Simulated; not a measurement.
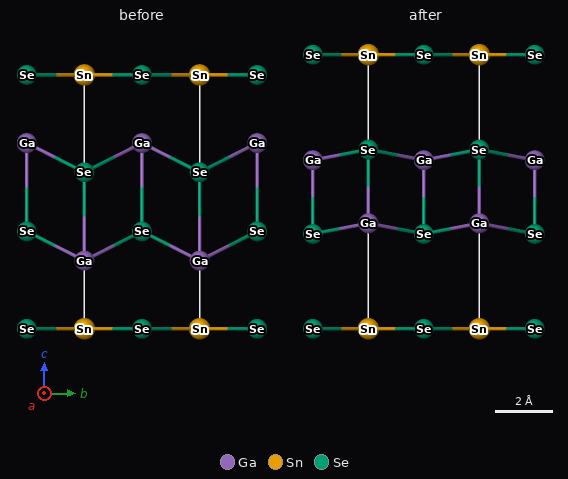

The structure of a crystal of Ga2SnSe3 (a generated structure, set up in P-4m2) (coarse preliminary run) before (left) and after (right) a relaxation, at one scale.

A ball-and-stick model of the cell of the calculation, seen along the a axis.

Method: DFT PBE, scalar-relativistic, plane waves, PAW.

Input
```yaml
crystal:
  lattice:
    - [4.09830688, 0.0, 0.0]
    - [0.0, 4.09830688, 0.0]
    - [0.0, 0.0, 9.02895483]
  atoms:
    - { symbol: Ga, position: [0.0, 0.5, 0.73150003] }
    - { symbol: Ga, position: [0.5, 0.0, 0.26849997] }
    - { symbol: Sn, position: [0.0, 0.0, 0.0] }
    - { symbol: Se, position: [0.0, 0.5, 0.38350001] }
    - { symbol: Se, position: [0.5, 0.0, 0.61649999] }
    - { symbol: Se, position: [0.5, 0.5, 0.0] }
basis:
  ecutwfc: 420
kpoints:
  mp_grid: { grid: [4, 4, 2] }
hamiltonian:
  xc: pbe
scf:
  occupations: { method: gaussian, width: 0.1 }
  lower_state_search: "off"
output:
  forces: true
  stress: true
  eigenvalues: true
relax:
  adjacent_minimum: "off"
  f_tol: 0.04
  max_steps: 70
  cell: { stress_tol: 0.4 }
```

Command:
```bash
dft run input.yaml --threads 1 --pin off --max-ram 2560MiB --backend cpu --events-out ev --progress --plain --runs-dir out
```

> Summarise the run.

The largest moves relative to the cell, 1.13 Å, are those of Ga1 and Ga2. Ga2 goes along +c. By element the largest moves are Ga 1.13 Å, Se 0.37 Å. Sn stays in place. The volume changes by +0.1 %, with a = b 4.098 → 3.946 Å (−3.7 %), c 9.029 → 9.748 Å (+8.0 %). Near-neighbour distances that change, for instance: Ga1–Se4 3.142 → 2.623 Å, Ga1–Se5 3.078 → 2.816 Å, Sn3–Se6 2.898 → 2.790 Å. The space group stays P-4m2 (No. 115). The energy falls by 1.838 eV per cell of the calculation in 8 accepted moves (10 points after the start). Largest force component: 1.5 eV/Å at the start, 0.0041 eV/Å at the end. Pressure: −3.49 GPa at the start and 0.02 GPa at the end. The line search rejected the trial step at point 6 of the run, counted from 0. At 1 point the geometry stayed and the basis and grid were re-selected for the new cell (energy shift of 0.1 meV per cell of the calculation at most each time). Cost: 29 s on 1 thread of AMD EPYC 9R45 96-Core Processor (Zen 5), with other jobs on the host, peak memory 0.51 GiB.

Limits of the set-up: the k-point mesh may be coarse for a cell with partly filled bands; without a dispersion correction the spacing of layers or molecules that only dispersion holds together is unreliable.
